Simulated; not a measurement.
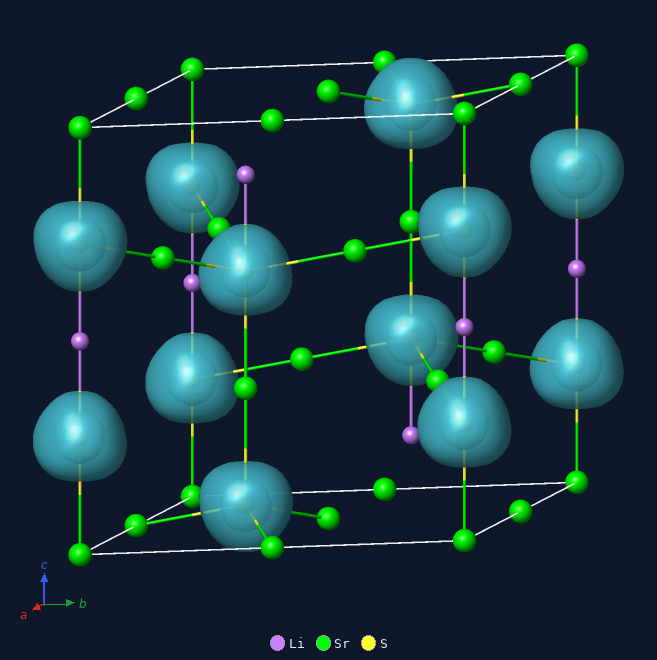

Figure. Sr₄LiS₂. Isosurface of the ELF at 0.8 (cyan), seen slightly off an axis. Only the valence region is drawn (cores and ρ < 0.01 e/Å³ removed). Sticks mark near contacts.

Space group R-3m; a generated structure, not necessarily the stable one; computed without spin polarisation.

Level of theory: DFT PBE, scalar-relativistic, plane waves, PAW.

In a PAW calculation such maps are meaningful between the atoms, not at the nuclei.

```xyz
21
Lattice="9.7830 0.0000 0.0000 -4.8915 8.4723 0.0000 0.0000 0.0000 10.6962" Properties=species:S:1:pos:R:3 pbc="T T T"
Li    0.0000    5.6482    1.7827
Li    0.0000    0.0000    5.3481
Li    4.8916    2.8241    8.9135
Sr    4.8915    0.0000    0.0000
Sr    0.0000    2.8241    3.5654
Sr    4.8915    5.6482    7.1308
Sr   -2.4458    4.2362    0.0000
Sr    2.4458    7.0602    3.5654
Sr    2.4457    1.4121    7.1308
Sr    2.4458    4.2362    0.0000
Sr   -2.4457    7.0602    3.5654
Sr    7.3372    1.4121    7.1308
Sr    0.0000    0.0000    0.0000
Sr    4.8916    2.8241    3.5654
Sr    0.0000    5.6482    7.1308
S     4.8916    2.8241    0.6397
S     0.0000    5.6482    4.2051
S     0.0000    0.0000    7.7706
S     0.0000    0.0000    2.9256
S     4.8916    2.8241    6.4911
S     0.0000    5.6482   10.0564
```

> Identify the bonds, lone pairs and shells in this picture.

At this value the surface marks out six regions wrapped around S (the valence shell of each), counted in one cell of 21 atoms. Regions shared between cells count once.

Values along some short contacts:
Li–S (2.42 Å): the ELF peaks at about 0.85 in the valence shell of S, 0.9 Å from its nucleus, and is about 0.80 at the midpoint. Sr–S (2.90 Å): the ELF peaks at about 0.90 in the valence shell of S, 0.9 Å from its nucleus, and drops to about 0.15 between the two atoms; no localised pair shows between them.

Run time: the PBE cell relaxation behind this (7 atoms in its input) took 78 s on one thread of Intel Xeon Platinum 8375C (Ice Lake), with a peak memory of 0.65 GiB. Launch command: `dft run input.yaml --threads 1 --pin off --max-ram 2560MiB --backend cpu --events-out ev --progress --plain --runs-dir out`. The host was shared with other jobs. The program was a development build.
